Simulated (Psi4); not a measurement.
# BSiH4O2F (SMILES OB(F)O[SiH3]): BHLYP/6-31G(d) (spherical functions)

What is the energy change on altering one bond length of BSiH4O2F at BHLYP/6-31G* (spherical functions)? 

The results are computed with Psi4 1.11.

**1. The system as given**

BSiH4O2F has 9 atoms, charge 0, and is taken as a singlet. SMILES: `OB(F)O[SiH3]`. The coordinates come from a PBE0-D4/def2-TZVP relaxation. This is one conformer, not always the lowest.

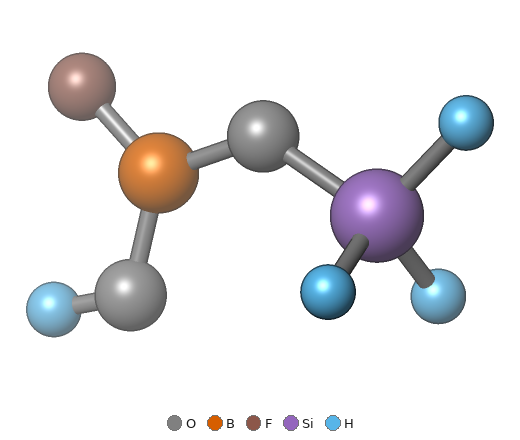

The structure, seen from a chosen angle (oxygen grey, boron orange, fluorine brown, silicon purple, hydrogen blue).

**2. Energy and forces at BHLYP/6-31G(d) (spherical functions)**

Input file input.inp:

```
memory 2.2 GB

molecule {
  O
  B 1 R2
  F 2 R3 1 A3
  O 2 R4 3 A4 1 D4
  Si 4 R5 2 A5 3 D5
  H 1 R6 2 A6 3 D6
  H 5 R7 4 A7 2 D7
  H 5 R8 7 A8 4 D8
  H 5 R9 7 A9 8 D9

  R2 = 1.359197
  R3 = 1.334449
  A3 = 120.04275
  R4 = 1.34756
  A4 = 118.87028
  D4 = 179.99096
  R5 = 1.654927
  A5 = 131.9216
  D5 = 179.99385
  R6 = 0.95988
  A6 = 113.38885
  D6 = -0.01857
  R7 = 1.480479
  A7 = 106.41385
  D7 = -179.93199
  R8 = 1.483561
  A8 = 110.07506
  D8 = 119.35462
  R9 = 1.483596
  A9 = 110.07877
  D9 = 121.28219
  symmetry c1
  no_reorient
  no_com
}

set {
  reference            rks
  puream               true
  e_convergence        1e-09
  d_convergence        1e-08
  scf_type             pk
  dft_radial_points    99
  dft_spherical_points 590
}

result, w = gradient("bhhlyp/6-31G*", return_wfn=True)
```

The run is started by

```
psi4 input.inp input.out -n 1
```

input.out:

```text
[...]
  Running in c1 symmetry.
[...]
  Nuclear repulsion =  222.106215647762497
[...]
  Multiplicity = 1
[...]
  Nalpha       = 24
  Nbeta        = 24
[...]
    Number of basis functions: 82
[...]
   @RKS iter   1:  -566.90069768469323   -7.02217e-01   8.87215e-03 ADIIS/DIIS
[...]
   @RKS iter  11:  -567.09486202043536   -3.86535e-12   4.45738e-09 DIIS
[...]
    Orbital Energies [Eh]
    ---------------------
    Doubly Occupied:
       1A    -67.165816     2A    -25.306802     3A    -19.715852
       4A    -19.700281     5A     -7.179824     6A     -5.633150
       7A     -3.897420     8A     -3.895266     9A     -3.895246
      10A     -1.360673    11A     -1.182913    12A     -1.147855
      13A     -0.688722    14A     -0.648995    15A     -0.618135
      16A     -0.557560    17A     -0.549138    18A     -0.509634
      19A     -0.473230    20A     -0.464167    21A     -0.451002
      22A     -0.427796    23A     -0.390791    24A     -0.383966
[...]
  @RKS Final Energy:  -567.09486202043536
   => Energetics <=
    Nuclear Repulsion Energy =            222.1062156477624967
    One-Electron Energy =               -1225.7854419038933429
    Two-Electron Energy =                 464.6178865647958673
    DFT Exchange-Correlation Energy =     -28.0335223291003892
    Empirical Dispersion Energy =           0.0000000000000000
    VV10 Nonlocal Energy =                  0.0000000000000000
    Total Energy =                       -567.0948620204353574
[...]
 Multipole Moments:
 ------------------------------------------------------------------------------------
     Multipole            Electronic (a.u.)      Nuclear  (a.u.)        Total (a.u.)
 ------------------------------------------------------------------------------------
 L = 1.  Multiply by 2.5417464519 to convert [e a0] to [Debye]
 Dipole X            :          0.0002644            0.0000856            0.0003501
 Dipole Y            :         -7.7477408            7.6924660           -0.0552748
 Dipole Z            :          1.5954408           -2.1382136           -0.5427728
 Magnitude           :                                                    0.5455802
[...]
  -Total Gradient:
     Atom            X                  Y                   Z
    ------   -----------------  -----------------  -----------------
       1       -0.000011086538     0.002954927426    -0.004353529847
       2        0.000020714428     0.000326786316    -0.000785117600
       3       -0.000007110613    -0.005081035051     0.004076403071
       4       -0.000011031364     0.006546499083     0.002423389756
       5       -0.000003096294    -0.003140534647     0.001550692802
       6        0.000004733098    -0.003111997864    -0.002248181938
       7        0.000001764407     0.001533432934     0.003575313400
       8       -0.003181460978    -0.000030419725    -0.002110332043
       9        0.003186538784    -0.000028675950    -0.002127551777
[...]
```

It took 17 s on 1 thread of Intel Xeon Platinum 8488C (Sapphire Rapids), shared host; peak memory 1.3 GiB.

**3. The distorted shape, same level**

Input file job.inp:

```
memory 2200 mb

molecule {
  O     -1.224272     0.713041     1.005366
  B     -0.005572     1.313441     0.964066
  F      0.112528     2.607141     1.269266
  O      1.098728     0.623241     0.617566
  Si     1.324028    -0.958559     0.186366
  H     -1.932672     1.306241     1.265466
  H      2.771728    -1.117559    -0.079534
  H      0.154500    -1.427600    -1.647800
  H      0.908028    -1.854659     1.293166
  symmetry c1
}

set {
  basis                6-31G*
  reference            rks
  puream               true
  e_convergence        1e-09
  d_convergence        1e-08
  scf_type             pk
  dft_radial_points    99
  dft_spherical_points 590
}

result = gradient("bhhlyp")
```

The run is started by

```
psi4 -n 1 job.inp job.out
```

job.out:

```text
[...]
  Running in c1 symmetry.
[...]
  Nuclear repulsion =  219.717760149146329
[...]
  Multiplicity = 1
[...]
  Nalpha       = 24
  Nbeta        = 24
[...]
    Number of basis functions: 82
[...]
   @RKS iter   1:  -566.81584507827938   -7.74912e-01   8.90221e-03 DIIS/ADIIS
[...]
   @RKS iter  11:  -567.01483172354801   -1.26192e-11   5.90468e-09 DIIS
[...]
    Orbital Energies [Eh]
    ---------------------
    Doubly Occupied:
       1A    -67.211283     2A    -25.313310     3A    -19.720357
       4A    -19.717271     5A     -7.188584     6A     -5.671300
       7A     -3.935593     8A     -3.934275     9A     -3.933037
      10A     -1.367012    11A     -1.190136    12A     -1.160025
      13A     -0.698152    14A     -0.653765    15A     -0.623897
      16A     -0.558543    17A     -0.554113    18A     -0.514997
      19A     -0.477384    20A     -0.474168    21A     -0.458179
      22A     -0.429423    23A     -0.403931    24A     -0.320510
[...]
  @RKS Final Energy:  -567.01483172354801
   => Energetics <=
    Nuclear Repulsion Energy =            219.7177601491463292
    One-Electron Energy =               -1220.3675035546020808
    Two-Electron Energy =                 461.5986321557688825
    DFT Exchange-Correlation Energy =     -27.9637204738611089
    Empirical Dispersion Energy =           0.0000000000000000
    VV10 Nonlocal Energy =                  0.0000000000000000
    Total Energy =                       -567.0148317235480135
[...]
 Multipole Moments:
 ------------------------------------------------------------------------------------
     Multipole            Electronic (a.u.)      Nuclear  (a.u.)        Total (a.u.)
 ------------------------------------------------------------------------------------
 L = 1.  Multiply by 2.5417464519 to convert [e a0] to [Debye]
 Dipole X            :         -1.1856324            0.9278276           -0.2578049
 Dipole Y            :          7.7015445           -7.7376938           -0.0361493
 Dipole Z            :          3.1623674           -2.6632955            0.4990719
 Magnitude           :                                                    0.5628880
[...]
  -Total Gradient:
     Atom            X                  Y                   Z
    ------   -----------------  -----------------  -----------------
       1       -0.005673492004    -0.005001312578    -0.001185902710
       2        0.007798592267    -0.004137233586    -0.001010677119
       3        0.000397199436     0.007775638188     0.001538469228
       4        0.001325505524     0.004654292103     0.002987037069
       5        0.027768061171     0.010209101009     0.042632145501
       6       -0.003174246585     0.001642469812     0.001099960890
       7        0.006245971247     0.000106436372     0.003147357456
       8       -0.036170264429    -0.013683716763    -0.055799565893
       9        0.001474118473    -0.001555562293     0.006580354471
[...]
```

Wall time 17 s (1 thread of Intel Xeon Platinum 8488C (Sapphire Rapids), shared host); peak memory 1.3 GiB.

**4. What came out**

At BHLYP/6-31G* (spherical functions):

```
                                                          quantity          value
                                         first shape: total energy  -567.09486 Eh
                                        first shape: dipole moment         1.39 D
                                          first shape: HOMO energy      -10.45 eV
                                          first shape: LUMO energy        1.44 eV
                                        first shape: HOMO–LUMO gap       11.89 eV
                             first shape: largest force on an atom     0.359 eV/Å
                                     distorted shape: total energy  -567.01483 Eh
                                    distorted shape: dipole moment         1.43 D
                                      distorted shape: HOMO energy       -8.72 eV
                                      distorted shape: LUMO energy        0.07 eV
                                    distorted shape: HOMO–LUMO gap        8.79 eV
                         distorted shape: largest force on an atom     3.491 eV/Å
energy change with the Si5–H8 bond stretched from 1.484 to 2.225 Å       2.178 eV
```

With the Si5–H8 bond stretched from 1.484 to 2.225 Å the energy rises by 2.18 eV (50 kcal/mol). The first shape isn't relaxed at this level, so the change isn't measured from a minimum. The largest force (first shape) is 0.36 eV/Å: the shape isn't a stationary point for this species at this level.
